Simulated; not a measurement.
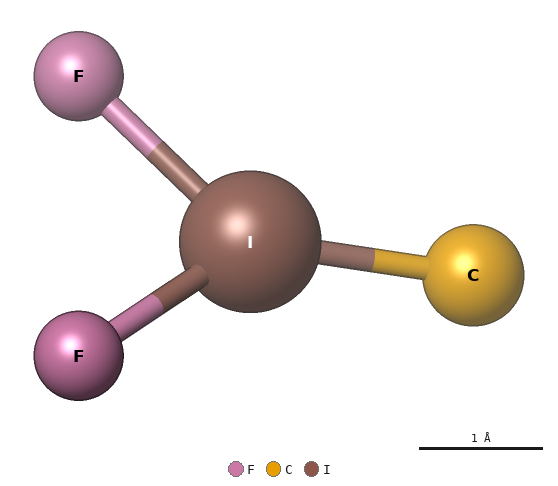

Atoms fade into the background with distance from the viewer. Charge +1, singlet. Computed geometry: PBE-D4/def2-SVP optimisation. No frequency run is at hand to confirm it as a minimum. Masses are those of the most abundant isotopes; constants are for the rigid equilibrium geometry.

Question: Classify the rotor and give the rotational constants (MHz).

Answer: An asymmetric top (C2v): A = 7766, B = 4266, C = 2753 MHz. Ray's parameter κ is −0.40, nearer the prolate limit.

The calculation behind this (4 atoms in its input) took 8 s of wall time on 2 threads of Intel Xeon Platinum 8259CL. The host was shared with other jobs. The program was a development build.
